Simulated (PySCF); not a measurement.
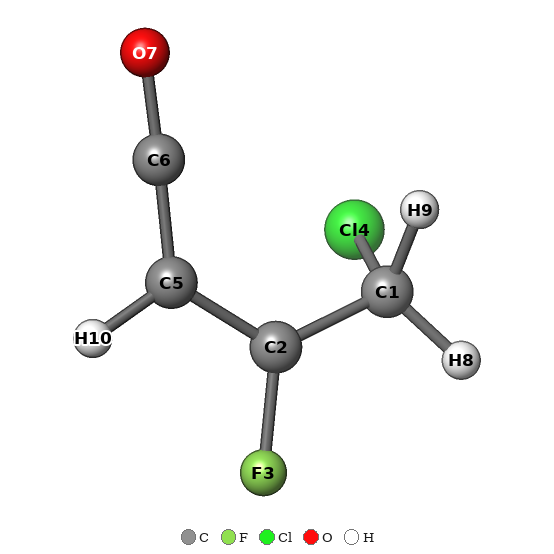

State: neutral, doublet. The computed structure is the end point of a GFN2-xTB optimisation. No frequency run is at hand to confirm it as a minimum. Level of theory: UKS B3LYP, pcH-1 on C Cl F H O, non-relativistic (PySCF 2.14.0). Fermi-contact and spin-dipolar terms alone, no spin-orbit part.

Which nucleus has the largest dipolar (anisotropic) hyperfine coupling?

19F at F3: principal values −195.2, −160.5, 355.7 MHz.

List the isotropic and dipolar parts for the nuclei with the largest dipolar parts, one of each equivalent set.

```csv
atom,isotope,a_iso (MHz),dipolar part (MHz)
F3,19F,113.0,"−195.2, −160.5, 355.7"
C2,13C,82.5,"−62.7, −62.1, 124.8"
Cl4,35Cl,43.0,"−24.1, −23.3, 47.3"
O7,17O,−10.6,"−44.9, 21.5, 23.4"
C6,13C,14.6,"−22.8, −20.2, 43.0"
C5,13C,−35.0,"−10.5, 2.7, 7.9"
H8,1H,6.8,"−5.1, −2.4, 7.5"
H9,1H,21.8,"−4.5, −2.4, 6.9"
```

Time and hardware: the PySCF run behind this (10 atoms in its input) took 44 s (wall time) on one thread of Arm Neoverse V2, with a peak memory of 0.76 GiB. The host was shared, so the time is rough.
